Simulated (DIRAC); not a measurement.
**A DIRAC job on SnH+**

Aim: a geometry optimisation of SnH+.

The results are computed with DIRAC 26.1 (patched).

22 further runs of the same task are left out: 1 that didn't finish, 21 set aside as unsound or not needed.

## 1. The structure to begin with

The species is SnH+ (2 atoms), meant as a singlet with charge +1. Geometry: optimised at HF/X2C-1eSO. The run starts from this shape.

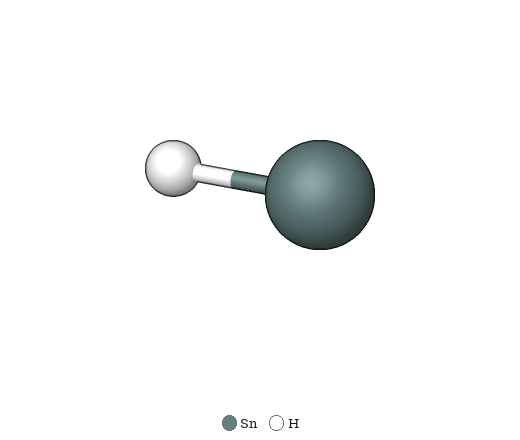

The structure, seen from a chosen angle (tin teal, hydrogen white).

## 2. The input as written

File HSn.xyz:

```xyz
2

Sn      0.00000000      0.00000000      0.00000000
H       0.00000000      0.00000000      1.74838886
```

File job.inp:

```
# DIRAC input
**DIRAC
.OPTIMIZE
*OPTIMIZE
.NO SKIP
.MAX IT
 30
**HAMILTONIAN
.LEVY-LEBLOND
.DFT
GGAKEY revPBEx=1.0 PBEc=1.0
**INTEGRALS
*READIN
.UNCONTRACT
**WAVE FUNCTION
.SCF
**MOLECULE
*BASIS
.DEFAULT
3-21G
*CHARGE
.CHARGE
 1
**END OF INPUT
```

Command:

```console
$ pam --inp=job.inp --mol=HSn.xyz --noarch --mw=163 --aw=368
```

What it wrote:

```text
Contents of the input file
--------------------------

# DIRAC input
**DIRAC
.OPTIMIZE
*OPTIMIZE
.NO SKIP
.MAX IT
 30
**HAMILTONIAN
.LEVY-LEBLOND
.DFT
GGAKEY revPBEx=1.0 PBEc=1.0
**INTEGRALS
*READIN
.UNCONTRACT
**WAVE FUNCTION
.SCF
**MOLECULE
*BASIS
.DEFAULT
3-21G
*CHARGE
.CHARGE
 1
**END OF INPUT

Contents of the molecule file
-----------------------------

2

Sn      0.00000000      0.00000000      0.00000000
H       0.00000000      0.00000000      1.74838886

    *************************************************************************
    ********************* DIRAC: No title specified !!! *********************
    *************************************************************************

   * Geometry optimization
   * Wave function

 Chosen parameters for OPTIMI:
 -----------------------------

 Default 1st order method will be used:   BFGS update.
 Optimization will be performed in redundant internal coordinates (by default).
 The approximate model Hessian defined by Roland Lindh
 will be used as initial Hessian.
 The model Hessian parameters of Roland Lindh will be used
 except that reference distance is calculated from covalent/metallic radii

 Print level in *OPTIMI  :         0
 Maximum # of geometry optimization iterations:        30

 Trust region method will be used to control step (default).

[... 1 line left out ...]
 Convergence threshold for energy set to   :      1.00D-06
[... 7 lines left out ...]
   (default value of 1.0e-6 * gradient convergence threshold)
[... 127 lines left out ...]
  Nuclear contribution to electric dipole moment :    0.000000000000    0.000000000000    1.899449748435 a.u.;  origin (0,0,0)
[... 100 lines left out ...]
 - Dipole (and multipole) origin (a.u.) :   0.000000000000000   0.000000000000000   0.000000000000000
[... 52 lines left out ...]
   to improve convergence (default value).
[... 2 lines left out ...]
 * Convergence on norm of error vector (gradient).
[... 1 line left out ...]
   Allowed convergence:1.000D-06
[... 5 lines left out ...]
 * DIIS will be activated when convergence reaches : 1.00D+20
[... 4 lines left out ...]
 * No quadratic convergent Hartree-Fock
[... 35 lines left out ...]
*** WARNING *** : 10 functions deleted due to numerical linear dependence.
[... 1 line left out ...]
                                Output from MODHAM
                                ------------------

 * All positronic solutions deleted !

 WARNING : linear symmetry is not implemented for spinfree yet
           continue calculation in lower symmetry

      **********************************************************************
      ************************* Orbital dimensions *************************
      **********************************************************************

No. of positive energy orbitals (NESH):    80
No. of negative energy orbitals (NPSH):     0
Total no. of orbitals           (NORB):    80

  --- SEVERE ERROR, PROGRAM WILL BE ABORTED ---

 error in geometry optimization: analytical gradient not implemented for DFT with symmetry. Try .NUMGRA

 ====  below this line is the stderr stream  ====

  --- SEVERE ERROR, PROGRAM WILL BE ABORTED ---
 error in geometry optimization: analytical gradient not implemented for DFT with symmetry. Try .NUMGRA
STOP 1000

  --- SEVERE ERROR, PROGRAM WILL BE ABORTED ---
 error in geometry optimization: analytical gradient not implemented for DFT with symmetry. Try .NUMGRA
STOP 1000
```

It took 0.14 s on 1 thread of Arm Neoverse V1, shared host.

## 3. Reading the log

The program broke off before the end.

The telling line is `error in geometry optimization: analytical gradient not implemented for DFT with symmetry. Try .NUMGRA`. The program turns down these settings as typed.
